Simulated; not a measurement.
CH4OSi (SMILES C[Si]O)

```yaml
atoms:
  - { symbol: C, position_ang: [-0.9356, -0.5219, -1.5186] }
  - { symbol: O, position_ang: [1.6372, -0.6806, -0.5598] }
  - { symbol: Si, position_ang: [0.1166, -0.3547, 0.0714] }
  - { symbol: H, position_ang: [-0.6024, 0.1954, -2.2865] }
  - { symbol: H, position_ang: [-0.8346, -1.5310, -1.9510] }
  - { symbol: H, position_ang: [-2.0028, -0.3428, -1.3350] }
  - { symbol: H, position_ang: [1.7207, -0.8748, -1.5046] }
```

Geometry: PBE0-D3(BJ)/pcseg-1.

Level of theory: isolated molecule in a Gaussian basis; Kohn-Sham density functional theory, functional PBE0.

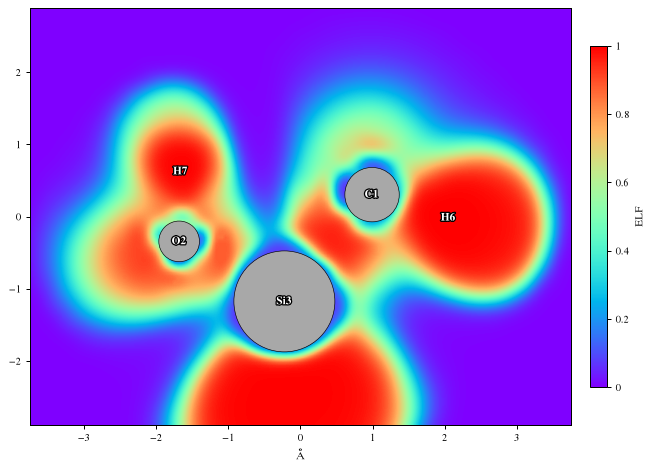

Figure 1. ELF on the plane of atoms Si3, O2 and H7. Grey discs cover the atomic cores.

What do the fields say about this system?

Atoms in the plane: C, O, Si and H. Si–O (1.68 Å): the ELF peaks at about 0.90 between the atoms, as expected for a shared but strongly polarised pair. C–Si (1.91 Å): the ELF peaks at about 0.95 between the atoms (a covalent bond). O–H (0.97 Å): the ELF climbs to about 1 towards the hydrogen, as it does in any bond to H: an ordinary covalent bond to hydrogen. C–H (1.10 Å): the ELF climbs to about 1 towards the hydrogen: a covalent bond by its length. The ELF also peaks beside Si3 and O2, away from the bonds: lone-pair regions.

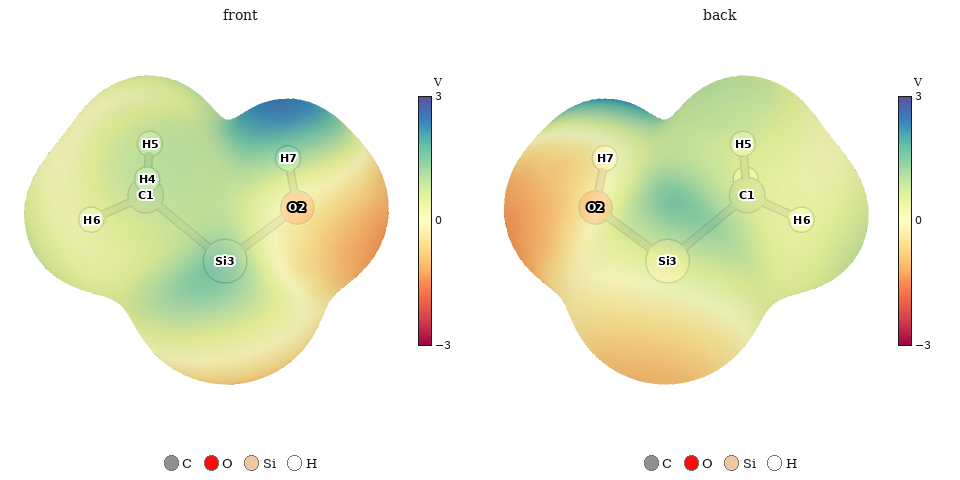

Figure 2. The molecular electrostatic potential painted on the density surface at 0.002 e/bohr³, seen from the front and from behind; the colour scale runs from red (negative) to blue (positive).

Where is the surface potential most negative and most positive?

The most negative region (about −1.4 V) lies over O2, the most positive (about +2.5 V) over H7. O2 is a likely acceptor of a hydrogen bond.

What dipole moment does the calculation give?

Its dipole moment is 2.28 D.

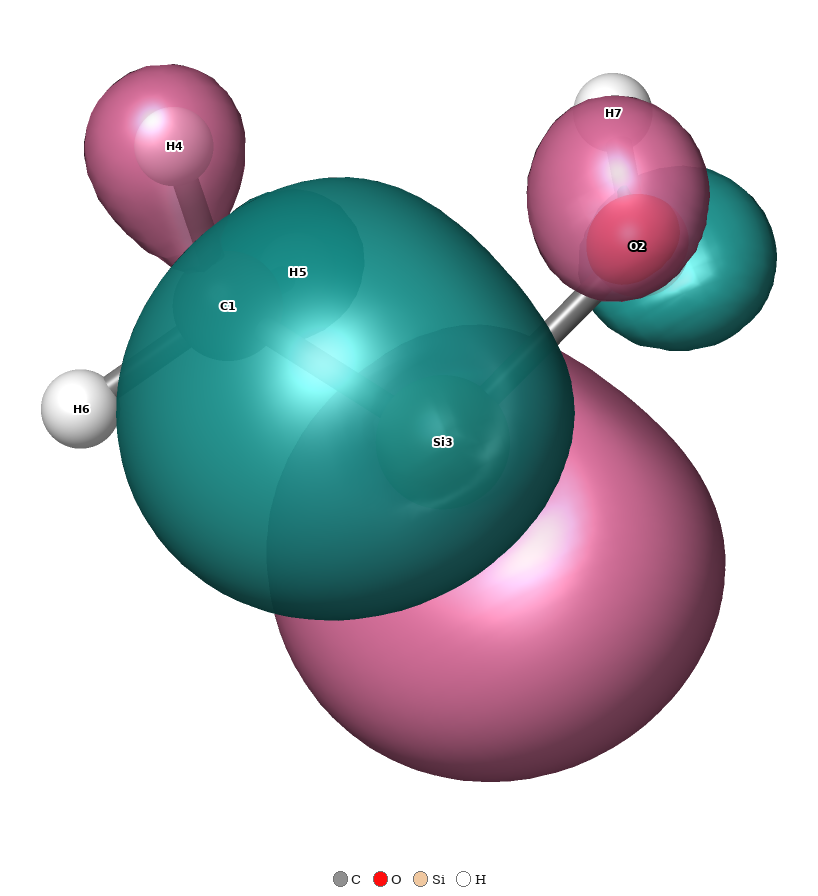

Figure 3. One frontier orbital at ±0.1 Å⁻³ᐟ² (teal and pink are the two phases), seen at a tilt.

Which orbital is it: HOMO or LUMO?

The LUMO, at −1.76 eV. Its weight (Hirshfeld) is mainly on Si3 (about 80 %), O2 (about 10 %) and C1 (about 5 %).

Run time: the run behind this (7 atoms in its input) took 2.2 s on one thread of Intel Xeon 6975P-C (Granite Rapids). Command: `dft run input.yaml --threads 1 --pin off --max-ram 2610MiB --events-out events.jsonl --progress --plain --runs-dir runs`. The host was shared, and the program was a development build.
